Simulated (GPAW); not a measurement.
# Magnetic state of Fe2 Cr1 Fe2 001 from several starts

A self-consistent run ends on one state, which hangs on the start. Several orders of Fe2 Cr1 Fe2 001 are started in GPAW and their energies compared.

Program: GPAW 26.7.0. Level of theory: PBE; plane waves with GPAW's PAW setups, scalar-relativistic. Results are calculated unless marked as measured.

### 1. The structure

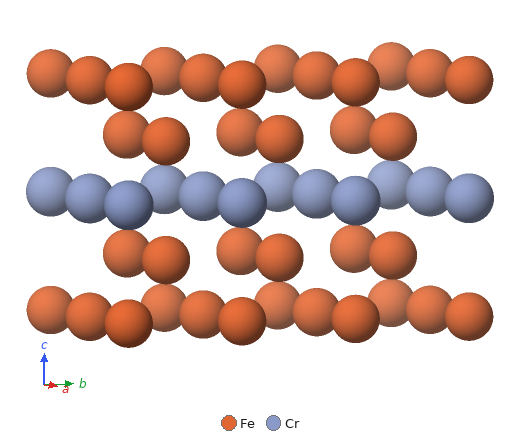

Start, viewed from the side, with the c axis up; iron orange, chromium light blue. 2×3×1 cells are drawn. Some periodic images of atoms are drawn too.

The cell holds 5 atoms: 4 Fe and 1 Cr. Its edges and angles: a = 2.884 Å, b = 2.884 Å, c = 17.699 Å, α = 90.0°, β = 90.0°, γ = 90.0°. ideal sites on the substrate's mesh, layer spacings from atomic volumes, unrelaxed, 12 A of vacuum. Vacuum lies along c.

### 2. Start 1: ferro ++++

Parallel moments need no larger cell; this start tests for a ferromagnetic state only.

order1.py reads:

```python
import json
import numpy as np
from ase import Atoms
from ase.parallel import paropen, parprint
from gpaw import GPAW

atoms = Atoms(['Fe', 'Fe', 'Cr', 'Fe', 'Fe'],
    cell=[[2.884, 0.0, 0.0],
         [0.0, 2.884, 0.0],
         [0.0, 0.0, 17.6989]],
    scaled_positions=[[0.0, 0.0, 0.339005],
         [0.5, 0.5, 0.419163],
         [0.0, 0.0, 0.5],
         [0.5, 0.5, 0.580837],
         [0.0, 0.0, 0.660995]],
    pbc=True,
    magmoms=[2.6, 2.6, 0.0, 2.6, 2.6])
atoms.calc = GPAW(mode={'name': 'pw', 'ecut': 450},
    xc='PBE',
    kpts={'size': (20, 20, 1), 'gamma': True},
    occupations={'name': 'fermi-dirac', 'width': 0.05},
    convergence={'density': 1e-05, 'energy': 1e-05},
    maxiter=250,
    mixer={'name': 'pulay', 'beta': 0.03, 'nmaxold': 8, 'weight': 100},
    symmetry={'tolerance': 1e-4},
    txt='order1.txt')
e = atoms.get_potential_energy(force_consistent=True)
res = {'free_energy': e, 'energy_sigma0': atoms.get_potential_energy(), 'fermi_energy': atoms.calc.get_fermi_level()}
res['moments'] = atoms.get_magnetic_moments().tolist()
res['total'] = atoms.get_magnetic_moment()
parprint('site moments (muB):', np.round(res['moments'], 3))
parprint(f"total moment: {res['total']:.3f} muB")
parprint(f'free energy: {e:.6f} eV')
atoms.calc.write('order1.gpw')
with paropen('results.json', 'w') as f:
    json.dump(res, f)
```

Command:

```sh
$ OMP_NUM_THREADS=1 mpirun -n 4 gpaw python order1.py > order1.log
```

Numbers of over 12 decimals in the logs are rounded to 6 here.

Log:

```text
site moments (muB): [ 2.918  2.042 -0.772  2.042  2.918]
total moment: 9.287 muB
free energy: -42.333312 eV

--- order1.txt ---
Input parameters:
  mode=PW(ecut=450),
  convergence={'density': 1e-05, 'energy': 1e-05},
  kpts=MonkhorstPack(size=(20, 20, 1), gamma=True),
  maxiter=250,
  mixer=Pulay(name='pulay', nmaxold=8, beta=0.03, weight=100, sigma=0.015, g_ss=None),
  occupations=Occupations(name='fermi-dirac', width=0.05),
  symmetry=Symmetry(tolerance=0.0001),
  xc=XC(name='PBE')

Diagonalizing LCAO Hamiltonian
Converting LCAO to pw mode
   .------.
  /|      |
 * |      |
 | |      |
 | |      |
 | |      |
 | |      |
 | |      |
 | |      |
 Fe|      |
 | |  Fe  |
 | |      |
 | |      |
 Cr|      |
 | |  Fe  |
 | |      |
 | |      |
 Fe|      |
 | |      |
 | |      |
 | |      |
 | |      |
 | .------.
 |/      /
 *------*

Atoms  # Å, Bohr magnetons
|   | symbol |        x |        y |         z |    initial magnetic moments |
|---|--------|----------|----------|-----------|-----------------------------|
| 0 |     Fe | 0.000000 | 0.000000 |  6.000016 | ( 0.0000,  0.0000,  2.6000) |
| 1 |     Fe | 1.442000 | 1.442000 |  7.418724 | ( 0.0000,  0.0000,  2.6000) |
| 2 |     Cr | 0.000000 | 0.000000 |  8.849450 | ( 0.0000,  0.0000,  0.0000) |
| 3 |     Fe | 1.442000 | 1.442000 | 10.280176 | ( 0.0000,  0.0000,  2.6000) |
| 4 |     Fe | 0.000000 | 0.000000 | 11.698884 | ( 0.0000,  0.0000,  2.6000) |

Unit cell  # Å
| periodic |        x |        y |         z |   lengths |    angles |
|----------|----------|----------|-----------|-----------|-----------|
|      yes | 2.884000 | 0.000000 |  0.000000 |  2.884000 | 90.000000 |
|      yes | 0.000000 | 2.884000 |  0.000000 |  2.884000 | 90.000000 |
|      yes | 0.000000 | 0.000000 | 17.698900 | 17.698900 | 90.000000 |

Number of symmetries: 16

BZ-sampling:
  Number of BZ points: 400
  Number of IBZ points: 66

  Monkhorst-Pack size: [20, 20, 1]
  Monkhorst-Pack shift: [0.025, 0.025, 0.0]

K-points  # in reciprocal-cell coordinates
|     |                                coordinates |     weight |
|-----|--------------------------------------------|------------|
|   0 | ( -0.00000000,  -0.00000000,   0.00000000) | 0.00250000 |
|   1 | (  0.05000000,  -0.00000000,   0.00000000) | 0.01000000 |
|   2 | (  0.05000000,   0.05000000,   0.00000000) | 0.01000000 |
|   3 | (  0.10000000,  -0.00000000,   0.00000000) | 0.01000000 |
|   4 | (  0.10000000,   0.05000000,   0.00000000) | 0.02000000 |
|   5 | (  0.10000000,   0.10000000,   0.00000000) | 0.01000000 |
|   6 | (  0.15000000,  -0.00000000,   0.00000000) | 0.01000000 |
|   7 | (  0.15000000,   0.05000000,   0.00000000) | 0.02000000 |
|   8 | (  0.15000000,   0.10000000,   0.00000000) | 0.02000000 |
|   9 | (  0.15000000,   0.15000000,   0.00000000) | 0.01000000 |
| ... |                                            |            |
|  65 | (  0.50000000,   0.50000000,   0.00000000) | 0.00250000 |

Plane wave coefficients: 3228
Cutoff: 450.000000 eV

Spin-components: 2 (collinear spins)
Bands:           34
Projectors:      30
Spin-degeneracy: 1
Datatype:        complex128

Parallelization:
  kpt:    4
  domain: 1
  band:   1

Density:
  Valence electrons: 38.0
  Components: 2
  Grid points: [15 15 90]
  Charge: 0.0  # |e|

Potential:
  Grid points: [15 15 90]

species:
  Fe:
    name:    Iron
    Z:       26.0
    valence: 8
    core:    18
    charge:  0.0  # [|e|]
    compensation charges:
      type: gauss
      rc: 0.33  # [Å]
      lmax: 2
    cutoffs:
      filter: 2.06  # [Å]
      core: 2.67  # [Å]
    projectors
    | kind |    occ | energy [eV] | rcut [Å] |
    |------|--------|-------------|----------|
    |   4s |  2.000 |      -5.291 |    1.164 |
    |   4p |  0.000 |      -1.326 |    1.058 |
    |   3d |  6.000 |      -7.505 |    1.058 |
    |    s |        |      21.920 |    1.164 |
    |    p |        |      25.885 |    1.058 |
    |    d |        |      19.706 |    1.058 |

    Using partial waves for Fe as LCAO basis

  Cr:
    name:    Chromium
    Z:       24.0
    valence: 6
    core:    18
    charge:  0.0  # [|e|]
    compensation charges:
      type: gauss
      rc: 0.35  # [Å]
      lmax: 2
    cutoffs:
      filter: 2.14  # [Å]
      core: 3.04  # [Å]
    projectors
    | kind |    occ | energy [eV] | rcut [Å] |
    |------|--------|-------------|----------|
    |   4s |  1.000 |      -4.007 |    1.164 |
    |   4p |  0.000 |      -0.989 |    1.217 |
    |   3d |  5.000 |      -2.913 |    1.111 |
    |    s |        |      23.205 |    1.164 |
    |    p |        |      26.223 |    1.217 |
    |    d |        |      24.299 |    1.111 |

    Using partial waves for Cr as LCAO basis

Reference energy: -167060.195849  # eV

eigensolver:
  PPCG
  Converge bands: occupied
  niter=2

density mixing:
  Pulay-Mixer
  Linear mixing parameters: 0.03
  Old densities: 8
  Fourier metric: weight=100, sigma=0.015

occupation numbers:
  Fermi-Dirac:
    width: 0.0500  # eV

poisson solver:
  ecut: 3600.000000  # eV

xc functional:
  name: PBE with 2 nearest neighbor stencil

convergence criteria:
- Maximum integral of absolute [dens]ity change: 1e-05 electrons / valence electron
- Maximum [total energy] change in last 3 cyles: 1e-05 eV / valence electron
- Maximum integral of absolute [eigenst]ate change: 4e-08 eV^2 / valence electron
maximum number of iterations: 250

SCF iterations
|iter     |      energy | eigst |  dens |  magmom |
|---------|-------------|-------|-------|---------|
|iter:   1|       0s |  -51.192572 | +0.37 |       | +10.4214|
|iter:   2|       5s |  -46.691883 | -1.17 | -0.51 | +10.3536|
|iter:   3|      11s |  -44.113056 | -0.78 | -0.60 | +10.2228|
|iter:   4|      16s |  -45.271584 | -1.16 | -0.76 | +10.3188|
|iter:   5|      22s |  -45.577596 | -2.04 | -0.69 | +10.3095|
|iter:   6|      27s |  -42.374063 | -0.89 | -0.68 | +10.1714|
|iter:   7|      32s |  -42.444204 | -2.43 | -0.95 | +10.1650|
|iter:   8|      38s |  -42.091404 | -2.12 | -0.94 | +10.1015|
|iter:   9|      43s |  -42.123265 | -2.61 | -1.10 | +10.0513|
|iter:  10|      49s |  -42.147042 | -2.12 | -1.12 |  +9.9736|
[... 46 iterations left out ...]
|iter:  57|     290s |  -42.300142c| -8.03c| -4.41 |  +9.2849|
|iter:  58|     293s |  -42.300141c| -7.85c| -4.45 |  +9.2846|
|iter:  59|     295s |  -42.300140c| -8.05c| -4.49 |  +9.2842|
|iter:  60|     300s |  -42.300145c| -7.91c| -4.51 |  +9.2856|
|iter:  61|     303s |  -42.300146c| -7.94c| -4.61 |  +9.2863|
|iter:  62|     305s |  -42.300147c| -8.20c| -4.69 |  +9.2866|
|iter:  63|     308s |  -42.300147c| -8.49c| -4.74 |  +9.2866|
|iter:  64|     310s |  -42.300147c| -8.12c| -4.75 |  +9.2870|
|iter:  65|     313s |  -42.300145c| -8.09c| -4.81 |  +9.2871|
|iter:  66|     315s |  -42.300144c| -8.35c| -5.02c|  +9.2869|

Converged in 66 steps
Energy contributions relative to reference atoms: (reference = -167060.195849)

Energy contributions:
  Kinetic:           7.587256
  Coulomb:          -9.995448
  Zero:              0.733509
  External:          0.000000
  Xc:              -40.592293
  Entropy:          -0.066335
  Spinorbit:         0.000000
  ----------------------------
  Free energy:     -42.333312
  Extrapolated:    -42.300144

dipole moment: (-21.138475, -21.138475, -0.000252)  # |e|*Ang

Total magnetic moment: (0.000000, 0.000000, 9.286860)

Local magnetic moments
|        x |        y |         z |
|----------|----------|-----------|
| 0.000000 | 0.000000 |  2.917928 |  # Fe   0
| 0.000000 | 0.000000 |  2.041645 |  # Fe   1
| 0.000000 | 0.000000 | -0.772312 |  # Cr   2
| 0.000000 | 0.000000 |  2.041645 |  # Fe   3
| 0.000000 | 0.000000 |  2.917928 |  # Fe   4

Fermi level: 2.032
Eigenvalues  # (at kpt = [-0.000, -0.000, 0.000])
| band index |      eig [eV] | occ [0-1] |      eig [eV] | occ [0-1] |
|------------|---------------|-----------|---------------|-----------|
|          0 |        -5.767 |     1.000 |        -5.700 |     1.000 |
|        ... |               |           |               |           |
|         12 |        -0.350 |     1.000 |         1.535 |     1.000 |
|         13 |        -0.281 |     1.000 |         2.003 |     0.641 |
|         14 |        -0.181 |     1.000 |         2.003 |     0.641 |
|         15 |        -0.091 |     1.000 |         2.066 |     0.336 |
|         16 |        -0.019 |     1.000 |         2.157 |     0.076 |
|         17 |         0.400 |     1.000 |         2.179 |     0.050 |
|         18 |         0.400 |     1.000 |         2.319 |     0.003 |
|         19 |         0.526 |     1.000 |         2.807 |     0.000 |
|         20 |         0.526 |     1.000 |         2.921 |     0.000 |
|         21 |         0.823 |     1.000 |         2.921 |     0.000 |
|         22 |         1.065 |     1.000 |         2.927 |     0.000 |
|         23 |         1.608 |     1.000 |         3.103 |     0.000 |
|         24 |         2.081 |     0.272 |         3.549 |     0.000 |
|         25 |         2.270 |     0.008 |         3.586 |     0.000 |
|         26 |         2.798 |     0.000 |         3.586 |     0.000 |
|        ... |               |           |               |           |
|         33 |         8.723 |     0.000 |         8.933 |     0.000 |

No gap
No difference between direct/indirect transitions
```

It took 5.4 min on 4 MPI ranks of Arm Neoverse V1, shared host; peak memory 1 GiB.

Spin moment in the augmentation sphere by atom:

| atom | spin moment in the augmentation sphere (μB) |
| --- | --- |
| Fe1 | 2.92 |
| Fe2 | 2.04 |
| Cr3 | -0.77 |
| Fe4 | 2.04 |
| Fe5 | 2.92 |

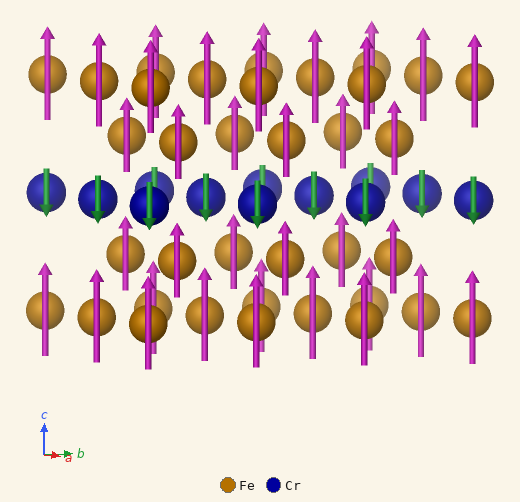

Spin moment in the augmentation sphere as arrows, the longest 2.92 μB. Up and down stand for the sign. Arrows give size and sign along the axis of quantisation, drawn up and down the page. Each arrow also spans its atom, so small moments look longer than they are. The two directions have two colours. 2×3×1 cells are drawn. Some periodic images of atoms are drawn too.

Read from the output:

* magnetization: 9.287 μB
* final state: ferrimagnetic

After 66 cycles the largest moment stands at 2.92 μB.

[end of part 1 of 2]

[Logs and program files are shortened in this print: banners, set-up blocks, solver, clock and traceback lines can be left out without a mark of their own.]

[Logs are printed without paths, hosts, clocks, repeated set-up lines and the standing remarks that a program may print on its own settings, such as how far it seeks lower states.]

[Hosts, paths, dates, database ids (printed as entryN), source tags and the programs' standing remarks are cut or masked in the printed files.]

[Where a cell is said to come from a database of computed structures, the database is the Materials Project.]
